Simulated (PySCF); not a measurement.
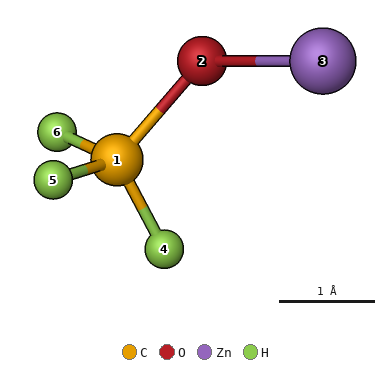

*The structure as given in the input (ball-and-stick view, seen at a tilt; atoms are numbered from 1 in the order of the input). Sticks mark near contacts.*

# Single-point calculation of CH3OZn

CH3OZn, multiplicity 2, computed with MP2/def2-TZVP, UHF (PySCF 2.14.0).

The geometry comes from this level: PBE0-D4/def2-TZVP.

## The program's output
```
WARN: HOMO -0.187881898081933 >= LUMO -0.187881898081933

converged SCF energy = -1892.29943890776  <S^2> = 0.75465426  2S+1 = 2.0046489
E(UMP2) = -1893.35525539993  E_corr = -1.05581649216852
E(SCS-UMP2) = -1893.2830786754  E_corr = -0.983639767637624
E = -1893.3552553999 Eh
```

This output came from the following input.

## Input (run.py)
```python
from pyscf import gto, scf, mp

mol = gto.M(
    atom=[
    ('C', (0.394500, -0.135200, 0.283000)),
    ('O', (-0.790500, 0.565500, 0.043700)),
    ('Zn', (-1.774400, 0.487500, -1.495600)),
    ('H', (0.266400, -1.226200, 0.243300)),
    ('H', (1.201600, 0.132000, -0.413700)),
    ('H', (0.744500, 0.112300, 1.293100)),
],
    verbose=3,
    max_memory=1860,
    spin=1,
    basis='def2-tzvp',
)

myscf = scf.UHF(mol)
myscf.conv_tol = 1e-10
myscf.kernel()
if not myscf.converged:
    myscf = myscf.newton().run(myscf.mo_coeff, myscf.mo_occ)

pt = mp.MP2(myscf, frozen=7).run()
e_tot = pt.e_tot
print('E = %.10f Eh' % e_tot)
```

Command:
```bash
OMP_NUM_THREADS=1 python run.py
```

## Results in brief

| quantity | value |
| --- | --- |
| outcome | converged |
| total energy | −1893.355255 hartree |
| SCF energy | −1892.299439 hartree |
| correlation energy | −1.055816 hartree |
| basis functions | 128 |
| ⟨S²⟩ | 0.755 |
| hardware | 1 thread of Arm Neoverse V2, 24 GiB of memory available, shared host |
| wall time | 11 s |
| peak memory | 0.54 GiB |
